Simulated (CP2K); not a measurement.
# CClF2 (chlorodifluoromethyl radical) at MNDO

What is the energy difference between two shapes of CClF2 (chlorodifluoromethyl radical) at MNDO? Input form: an ASE script.

Program for the calculation: CP2K 2026.2.

6 further runs of the same task are left out: 2 that didn't finish, 4 set aside as unsound or not needed.

**1. The molecule**

CClF2: 4 atoms, total charge 0, spin state doublet. As SMILES, `F[C](F)Cl`. Geometry: relaxed at PBE0-D4/def2-TZVP.

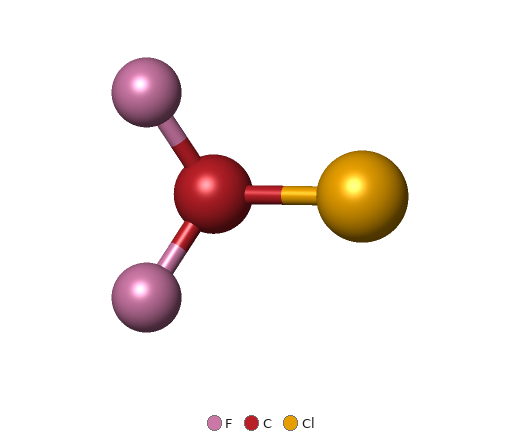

The structure, seen from a chosen angle (fluorine pink, carbon red, chlorine amber).

**2. Energy and gradient at MNDO**

Input file molecule.xyz:

```xyz
4

F      0.026200     0.169300     1.294600
C     -0.230600    -0.190200     0.056400
F      0.573000    -1.160700    -0.318600
Cl    -0.313000     1.121200    -1.052700
```

Input file job.py:

```python
import numpy as np
from ase.io import read
from ase.calculators.cp2k import CP2K

atoms = read("molecule.xyz")
atoms.set_cell([16.9, 18.3, 18.3])
atoms.center()
template = """
&FORCE_EVAL
  METHOD Quickstep
  &DFT
    MULTIPLICITY 2
    UKS T
    &QS
      METHOD MNDO
      EPS_DEFAULT 1.0E-10
      &SE
        &COULOMB
          CUTOFF [angstrom] 50
          RC_RANGE [angstrom] 0
        &END COULOMB
        &EXCHANGE
          CUTOFF [angstrom] 50
          RC_RANGE [angstrom] 0
        &END EXCHANGE
      &END SE
    &END QS
    &POISSON
      PERIODIC NONE
      POISSON_SOLVER ANALYTIC
    &END POISSON
    &SCF
      SCF_GUESS ATOMIC
      EPS_SCF 1.0E-07
      MAX_SCF 150
      ADDED_MOS 4
      &DIAGONALIZATION
        ALGORITHM STANDARD
      &END DIAGONALIZATION
      &MIXING
        METHOD DIRECT_P_MIXING
        ALPHA 0.4
      &END MIXING
    &END SCF
    &PRINT
      &MOMENTS
        PERIODIC F
        REFERENCE COM
        MAX_MOMENT 1
      &END MOMENTS
      &MO ON
        ENERGIES T
        OCCUPATION_NUMBERS T
        NDIGITS 6
        &EACH
          QS_SCF 0
        &END EACH
        ADD_LAST NUMERIC
      &END MO
      &HIRSHFELD OFF
      &END HIRSHFELD
    &END PRINT
  &END DFT
  &SUBSYS
  &END SUBSYS
&END FORCE_EVAL
"""
cp2k = CP2K(command="cp2k.psmp -s", label="qs", inp=template, basis_set=None, basis_set_file=None, potential_file=None, pseudo_potential=None, xc=None, cutoff=None, max_scf=None, charge=None, uks=False,
            force_eval_method=None, print_level="LOW", poisson_solver=None, stress_tensor=False)
atoms.calc = cp2k
e = atoms.get_potential_energy()
f = atoms.get_forces()
print(f"energy = {e:.6f} eV")
print("forces (eV/angstrom):")
for s, v in zip(atoms.get_chemical_symbols(), f):
    print(f"{s:2s} {v[0]:10.5f} {v[1]:10.5f} {v[2]:10.5f}")
```

On the command line:

```console
OMP_NUM_THREADS=1 python job.py
```

Standard output:

```text
energy = -1441.010096 eV
forces (eV/angstrom):
F    -0.60453   -0.51458    0.40999
C     1.98513   -0.34060    0.95527
F    -0.53165   -0.69081    0.19710
Cl   -0.84895    1.54600   -1.56235
```

qs.out, shortened:

```text
CP2K| version string:                                       CP2K version 2026.2
[...]
 GLOBAL| Method name                                                        CP2K
[...]
 GLOBAL| Run type                                                   ENERGY_FORCE
[...]
 *** WARNING in qs_kind_types.F:2264 :: Information provided in the input ***
 *** file regarding BASIS for KIND <F> will be ignored!                   ***
 *** WARNING in qs_kind_types.F:2264 :: Information provided in the input ***
 *** file regarding BASIS for KIND <C> will be ignored!                   ***
 *** WARNING in qs_kind_types.F:2264 :: Information provided in the input ***
 *** file regarding BASIS for KIND <Cl> will be ignored!                  ***
[...]
 *** WARNING in qs_environment.F:2210 :: More added MOs requested than     ***
 *** available. The full set of unoccupied MOs will be used. Use           ***
 *** 'ADDED_MOS -1' to always use all available MOs and to get rid of this ***
[...]
                             - Atoms:                                          4
[...]
                             - Spherical basis functions:                     16
[...]
 Number of electrons:                                                         13
[...]
     1 P_Mix/Diag. 0.40E+00    0.0     0.36798385       -49.4888493451 -4.95E+01
[...]
    25 DIIS/Diag.  0.26E-07    0.0     0.00000003       -52.9561489173 -1.92E-13
  *** SCF run converged in    25 steps ***
  Core-core repulsion energy [eV]:                           1537.94329710861484
  Core Hamiltonian energy [eV]:                             -2418.23309993826115
  Two-electron integral energy [eV]:                        -1121.44058584802724
  Electronic energy [eV]:                                   -2978.95339286227454
  Total energy [eV]:                                        -1441.01009575365993
  Atomic reference energy [eV]:                              1437.29174719699904
  Heat of formation [kcal/mol]:                               -85.74716154028383
[...]
 SE_DIPOLE| Moment [Debye]          0.37239880      -0.16850245       0.26528148
 SE_DIPOLE| Derivative [a.u.]       0.00000000       0.00000000       0.00000000
 ENERGY| Total FORCE_EVAL ( QS ) energy [hartree]            -52.956148917301881
[...]
```

Wall time 0.82 s (1 thread of Arm Neoverse V1, shared host).

**3. The distorted shape**

Input file molecule.xyz:

```xyz
4

F     -0.011058     0.186961     1.266302
C     -0.285286    -0.090646     0.183227
F      0.635619    -1.127598    -0.339357
Cl    -0.292672     1.203145    -1.062578
```

Input file calc.py:

```python
import numpy as np
from ase.io import read
from ase.calculators.cp2k import CP2K

atoms = read("molecule.xyz")
atoms.set_cell([16.9, 18.3, 18.3])
atoms.center()
cp2k_input = """
&FORCE_EVAL
  METHOD QUICKSTEP
  &DFT
    MULTIPLICITY 2
    LSD T
    # Quickstep
    &QS
      METHOD MNDO
      EPS_DEFAULT 1.0E-10
      &SE
        &COULOMB
          CUTOFF [angstrom] 50
          RC_RANGE [angstrom] 0
        &END COULOMB
        &EXCHANGE
          CUTOFF [angstrom] 50
          RC_RANGE [angstrom] 0
        &END EXCHANGE
      &END SE
    &END QS
    &POISSON
      PERIODIC NONE
      POISSON_SOLVER ANALYTIC
    &END POISSON
    &SCF
      SCF_GUESS ATOMIC
      EPS_SCF 1.0E-07
      MAX_SCF 150
      ADDED_MOS 4
      &DIAGONALIZATION
        ALGORITHM STANDARD
      &END DIAGONALIZATION
      &MIXING
        METHOD DIRECT_P_MIXING
        ALPHA 0.4
      &END MIXING
    &END SCF
    # extra output
    &PRINT
      &MOMENTS
        PERIODIC F
        REFERENCE COM
        MAX_MOMENT 1
      &END MOMENTS
      &MO ON
        ENERGIES T
        OCCUPATION_NUMBERS T
        NDIGITS 6
        &EACH
          QS_SCF 0
        &END EACH
        ADD_LAST NUMERIC
      &END MO
      &HIRSHFELD OFF
      &END HIRSHFELD
    &END PRINT
  &END DFT
  &SUBSYS
  &END SUBSYS
&END FORCE_EVAL
"""
cp2k = CP2K(command="cp2k.psmp -s", label="run", inp=cp2k_input, basis_set=None, basis_set_file=None, potential_file=None, pseudo_potential=None, xc=None, cutoff=None, max_scf=None, charge=None, uks=False,
            force_eval_method=None, print_level="LOW", poisson_solver=None, stress_tensor=False)
atoms.calc = cp2k
e = atoms.get_potential_energy()
f = atoms.get_forces()
print(f"energy = {e:.6f} eV")
print("forces (eV/angstrom):")
for s, v in zip(atoms.get_chemical_symbols(), f):
    print(f"{s:2s} {v[0]:10.5f} {v[1]:10.5f} {v[2]:10.5f}")
```

On the command line:

```console
OMP_NUM_THREADS=1 python calc.py
```

Standard output:

```text
energy = -1439.088036 eV
forces (eV/angstrom):
F     3.44032    3.75150   17.16990
C     1.70900   -7.45469  -19.59852
F    -4.32969    3.64421    2.49849
Cl   -0.81963    0.05898   -0.06987
```

run.out, shortened:

```text
CP2K| version string:                                       CP2K version 2026.2
[...]
 GLOBAL| Method name                                                        CP2K
[...]
 GLOBAL| Run type                                                   ENERGY_FORCE
[...]
 *** WARNING in qs_kind_types.F:2264 :: Information provided in the input ***
 *** file regarding BASIS for KIND <F> will be ignored!                   ***
 *** WARNING in qs_kind_types.F:2264 :: Information provided in the input ***
 *** file regarding BASIS for KIND <C> will be ignored!                   ***
 *** WARNING in qs_kind_types.F:2264 :: Information provided in the input ***
 *** file regarding BASIS for KIND <Cl> will be ignored!                  ***
[...]
 *** WARNING in qs_environment.F:2210 :: More added MOs requested than     ***
 *** available. The full set of unoccupied MOs will be used. Use           ***
 *** 'ADDED_MOS -1' to always use all available MOs and to get rid of this ***
[...]
                             - Atoms:                                          4
[...]
                             - Spherical basis functions:                     16
[...]
 Number of electrons:                                                         13
[...]
     1 P_Mix/Diag. 0.40E+00    0.0     0.36990997       -49.4116782700 -4.94E+01
[...]
    24 DIIS/Diag.  0.59E-07    0.0     0.00000008       -52.8855145190  1.28E-13
  *** SCF run converged in    24 steps ***
  Core-core repulsion energy [eV]:                           1528.94130421554087
  Core Hamiltonian energy [eV]:                             -2419.72625734722806
  Two-electron integral energy [eV]:                        -1096.60616579048747
  Electronic energy [eV]:                                   -2968.02934024247179
  Total energy [eV]:                                        -1439.08803602693069
  Atomic reference energy [eV]:                              1437.29174719699904
  Heat of formation [kcal/mol]:                               -41.42340776451571
[...]
 SE_DIPOLE| Moment [Debye]          0.77966420      -0.63859965      -1.32228060
 SE_DIPOLE| Derivative [a.u.]       0.00000000       0.00000000       0.00000000
 ENERGY| Total FORCE_EVAL ( QS ) energy [hartree]            -52.885514518961173
[...]
```

Wall time 0.82 s (1 thread of Arm Neoverse V1, shared host).

**4. Results**

Level: MNDO.

| quantity | value |
| --- | --- |
| first shape: total energy | -52.95615 Eh |
| first shape: dipole moment | 0.49 D |
| first shape: HOMO energy (highest over α and β) | -11.41 eV |
| first shape: LUMO energy (lowest over α and β) | -1.18 eV |
| first shape: heat of formation | -85.7 kcal/mol |
| distorted shape: total energy | -52.88551 Eh |
| distorted shape: dipole moment | 1.66 D |
| distorted shape: HOMO energy (highest over α and β) | -11.53 eV |
| distorted shape: LUMO energy (lowest over α and β) | -1.46 eV |
| distorted shape: heat of formation | -41.4 kcal/mol |
| energy change with the atoms displaced | 1.922 eV |

What this shows: With the atoms displaced the energy rises by 1.92 eV (44 kcal/mol). The first shape isn't relaxed at this level, so the change isn't measured from a minimum.
